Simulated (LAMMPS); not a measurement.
# From melt to solid: amorphous HgSe₀.₂₄S₀.₇₆

66 atoms are held at 2500 K as a melt and then, over the shaded 6.7 ps, cooled to 500 K at 300 K/ps at fixed volume, with the Stillinger–Weber potential of Zhou and co-workers (2013) in LAMMPS; the cell has 7.67 g/cm³. Dots are single snapshots, and so few atoms make the temperature jump about.

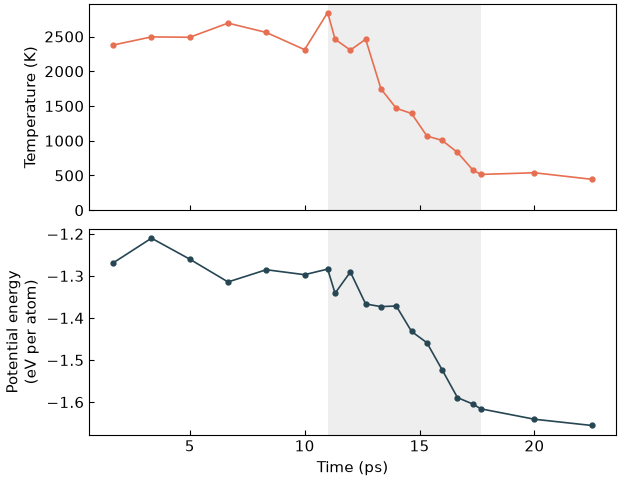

From the melt to the end the potential energy falls by 0.36 eV per atom. Atoms that swing about fixed places lose 3/2 k_B of it for each kelvin, 0.27 eV from the mean 2579 K of the melt to 492 K; the other 0.09 eV goes with the change of structure, and with the wider swings of a melt. 300 K/ps is 3 × 10¹⁴ K/s, far faster than a real melt is cooled.

Values given without a source come from calculations.

The run (LAMMPS, preparing the cell, Hg33Se8S25, 66 atoms) took 2.7 s on 1 thread of Arm Neoverse V2, shared host.
